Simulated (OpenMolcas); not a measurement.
**One shape, several levels: CH3BFN (SMILES FB1CN1)**

We compute a comparison of 3 runs (HF/3-21G, MP2/STO-3G, MP2/6-31G**) of CH3BFN. 

Program for the calculation: OpenMolcas 26.06.

13 further runs of the same task are left out: 2 that didn't finish, 11 set aside as unsound or not needed.

### Step 1. Starting point

CH3BFN: 7 atoms, total charge 0, spin state singlet. As SMILES, `FB1CN1`. The coordinates come from a GFN2-xTB relaxation.

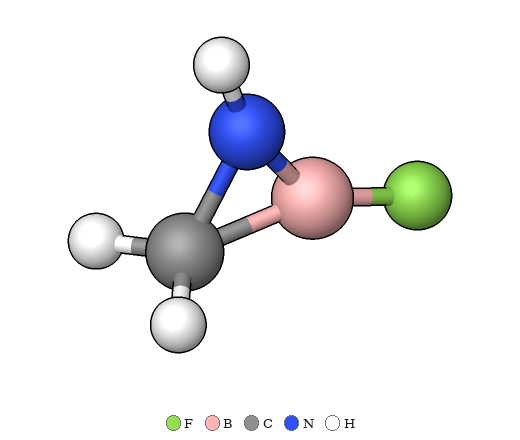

The structure, seen from a chosen angle (fluorine green, boron pink, carbon grey, nitrogen blue, hydrogen white).

### Step 2. Energy and gradient at HF/3-21G (run 1)

Contents of calc.inp:

```
* CH3BFN Hartree-Fock
&GATEWAY
BasLib = $CurrDir
Coord
7
angstrom
F       -1.060140      -1.918940       0.542260
B       -0.444800      -0.802660       0.217590
C        0.395680       0.469850       0.455770
N       -0.188460       0.008270      -0.827370
H        1.480750       0.461370       0.504970
H       -0.022300       1.389300       0.855990
H       -0.160720       0.392820      -1.749210
Basis = 3-21G
Group = NoSym
&SEWARD
&SCF
Thresholds = 1e-10 1e-07 1e-07 1e-05
PrOrbitals = 0
&ALASKA
```

The basis set 3-21G is read from a file made from the Basis Set Exchange's data (not shown).

On the command line:

```bash
export MOLCAS_MEM=1860
pymolcas calc.inp > calc.log
```

The program printed:

```text
--- Start Module: gateway ---
[...]
--- Stop Module: gateway /rc=_RC_ALL_IS_WELL_ ---
[...]
      Basis functions           42
[...]
--- Start Module: scf ---
[...]
       Convergence after  15 Iterations
[...]
::    Total SCF energy                               -217.0220492684
[...]
      Total spin, S                                     0.0000000000
[...]
      Total electronic charge=   30.000000
      Total            charge=   -0.000000
[...]
      Dipole Moment (debye):
      Origin of the operator (angstrom)=   -0.3662   -0.6315    0.1049
                   X=  7.0853E-01               Y=  1.4838E+00               Z= -9.6375E-01           Total=  1.9059E+00
      Quadrupole Moment (debye*angstrom):
[...]
--- Stop Module: scf /rc=_RC_ALL_IS_WELL_ ---
--- Start Module: alaska ---
[...]
 *              Molecular gradients               *
 **************************************************
  Irreducible representation: a
 ------------------------------------------------------------------------------------------
                              X                       Y                       Z
 ------------------------------------------------------------------------------------------
  F1                7.56840023277405E-03    1.61310788365796E-02   -9.91674687042421E-03
  B2               -2.34033716683157E-03   -7.50334604027403E-03    8.96071035986523E-03
  C3               -1.68628961240689E-02   -1.90276009831449E-02   -2.23080580509172E-02
  N4                4.12732104284941E-03   -5.52396191205951E-03    3.33005522779146E-02
  H5                5.37766750557145E-03    2.21879933930538E-03   -2.58815597810935E-03
  H6               -1.08555557774659E-03    6.29235402589901E-03   -9.61613112239412E-04
  H7                3.21540008744736E-03    7.41267673370971E-03   -6.48668862606616E-03
 ------------------------------------------------------------------------------------------
--- Stop Module: alaska /rc=_RC_ALL_IS_WELL_ ---
[...]
```

Wall time 1.9 s (1 thread of Arm Neoverse V2, shared host); peak memory 0.38 GiB.

### Step 3. Energy and forces at MP2/STO-3G (run 2)

Contents of test.inp:

```
&GATEWAY
 COORD
 7
 angstrom
 F       -1.060140      -1.918940       0.542260
 B       -0.444800      -0.802660       0.217590
 C        0.395680       0.469850       0.455770
 N       -0.188460       0.008270      -0.827370
 H        1.480750       0.461370       0.504970
 H       -0.022300       1.389300       0.855990
 H       -0.160720       0.392820      -1.749210
 BASIS
 STO-3G
 GROUP
 NoSym

&SEWARD

&SCF
 PRORBITALS
 1 1

&MBPT2
 FROZEN
 4
 GRDT

&ALASKA
```

On the command line:

```bash
export MOLCAS_MEM=1860
pymolcas test.inp > test.log
```

The program printed:

```text
--- Start Module: gateway ---
[...]
--- Stop Module: gateway /rc=_RC_ALL_IS_WELL_ ---
[...]
      Basis functions           23
[...]
       Convergence after  10 Iterations
[...]
::    Total SCF energy                               -215.3172117583
[...]
      Total spin, S                                     0.0000000000
[...]
      Total electronic charge=   30.000000
      Total            charge=   -0.000000
[...]
--- Start Module: mbpt2 ---
[...]
WARNING!
Default frozen orbitals as non valence orbitals is overwritten by user input.
Default values:   4
[...]
       Reference weight ( Cref**2 )         =        0.93344
::    Total MBPT2 energy                             -215.4838321090
[...]
      Dipole Moment (debye):
      Origin of the operator (angstrom)=   -0.3662   -0.6315    0.1049
                   X=  1.2701E-01               Y=  5.7954E-01               Z= -1.0384E+00           Total=  1.1959E+00
      Quadrupole Moment (debye*angstrom):
[...]
      Total MBPT2 calculations                           0.09      0.11
--- Stop Module: mbpt2 /rc=_RC_ALL_IS_WELL_ ---
--- Start Module: alaska ---
[...]
 *              Molecular gradients               *
 **************************************************
  Irreducible representation: a
 ------------------------------------------------------------------------------------------
                              X                       Y                       Z
 ------------------------------------------------------------------------------------------
  F1               -5.63900126730399E-03   -8.41663527407555E-03   -1.42078025465375E-03
  B2                1.43571060374165E-02    2.20580614350654E-02    2.35513131841092E-03
  C3               -1.20378326005088E-03   -3.97544787213988E-04   -4.51733592795733E-03
  N4                2.77856523628106E-03    1.32906942876474E-02   -2.37658692019007E-02
  H5               -1.66061937328856E-02    4.84689728640908E-05   -3.51945095684181E-03
  H6                5.37809076646956E-03   -1.34484018815315E-02   -8.50284859352479E-03
  H7                9.35216220066898E-04   -1.31346427527537E-02    3.93711536164312E-02
 ------------------------------------------------------------------------------------------
--- Stop Module: alaska /rc=_RC_ALL_IS_WELL_ ---
[...]
```

Run time: 1.9 s. Hardware: 1 thread of Arm Neoverse V2, shared host; peak memory 0.37 GiB.

### Step 4. A single-point energy at MP2/6-31G(d,p) (spherical functions) (run 3)

Contents of calc.inp:

```
* CH3BFN MP2
>>> EXPORT MOLCAS_PRINT=2

&GATEWAY
 BasLib = $CurrDir
 Coord
 7
 angstrom
 F       -1.060140      -1.918940       0.542260
 B       -0.444800      -0.802660       0.217590
 C        0.395680       0.469850       0.455770
 N       -0.188460       0.008270      -0.827370
 H        1.480750       0.461370       0.504970
 H       -0.022300       1.389300       0.855990
 H       -0.160720       0.392820      -1.749210
 Basis = 6-31Gss
 Group = NoSym

&SEWARD

&SCF
 Thresholds = 1e-10 1e-07 1e-07 1e-05
 PrOrbitals = 1

&MBPT2
 Frozen = 4
```

The basis set 6-31G** is read from a file made from the Basis Set Exchange's data (not shown).

On the command line:

```bash
export MOLCAS_MEM=1860
pymolcas calc.inp > calc.log
```

The program printed:

```text
--- Start Module: gateway ---
[...]
--- Stop Module: gateway /rc=_RC_ALL_IS_WELL_ ---
[...]
      Basis functions           71
[...]
--- Start Module: scf ---
[...]
       Convergence after  13 Iterations
[...]
::    Total SCF energy                               -218.2136246613
[...]
      Total spin, S                                     0.0000000000
[...]
      Total electronic charge=   30.000000
      Total            charge=   -0.000000
[...]
      Dipole Moment (debye):
      Origin of the operator (angstrom)=   -0.3662   -0.6315    0.1049
                   X=  6.1285E-01               Y=  1.3170E+00               Z= -9.2182E-01           Total=  1.7204E+00
      Quadrupole Moment (debye*angstrom):
[...]
--- Stop Module: scf /rc=_RC_ALL_IS_WELL_ ---
[...]
--- Start Module: mbpt2 ---
[...]
WARNING!
Default frozen orbitals as non valence orbitals is overwritten by user input.
Default values:   4
[...]
       Reference weight ( Cref**2 )         =        0.86113
::    Total MBPT2 energy                             -218.7628075504
[...]
      Total MBPT2 calculations                           0.13      0.13
--- Stop Module: mbpt2 /rc=_RC_ALL_IS_WELL_ ---
[...]
```

Run time: 3.6 s. Hardware: 1 thread of Arm Neoverse V2, shared host; peak memory 0.42 GiB.

### Step 5. The series

```tsv
run	level	SCF convergence threshold	frozen core orbitals	energy (Eh)	dipole moment (D) of the reference	HOMO energy (eV)	LUMO energy (eV)	wall time
1	HF/3-21G	1e-10	–	-217.022049	1.91	-10.86	5.82	1.9 s
2	MP2/STO-3G	–	4	-215.483832	1.01	-8.77	9.71	1.9 s
3	MP2/6-31G** (spherical functions)	1e-10	4	-218.762808	1.72	-10.84	5.84	3.6 s
```

### Step 6. What came out

```
                                          quantity          value
                               run 3: total energy  -218.76281 Eh
         run 3: dipole moment (mean-field density)         1.72 D
        run 3: HOMO energy (Hartree–Fock orbitals)      -10.84 eV
        run 3: LUMO energy (Hartree–Fock orbitals)        5.84 eV
      run 3: HOMO–LUMO gap (Hartree–Fock orbitals)       16.68 eV
run 3: correlation energy (4 core orbitals frozen)     -549.2 mEh
```

In run 2 the basis is minimal, so the values are rough. All runs together took 7.4 s, the longest 3.6 s.
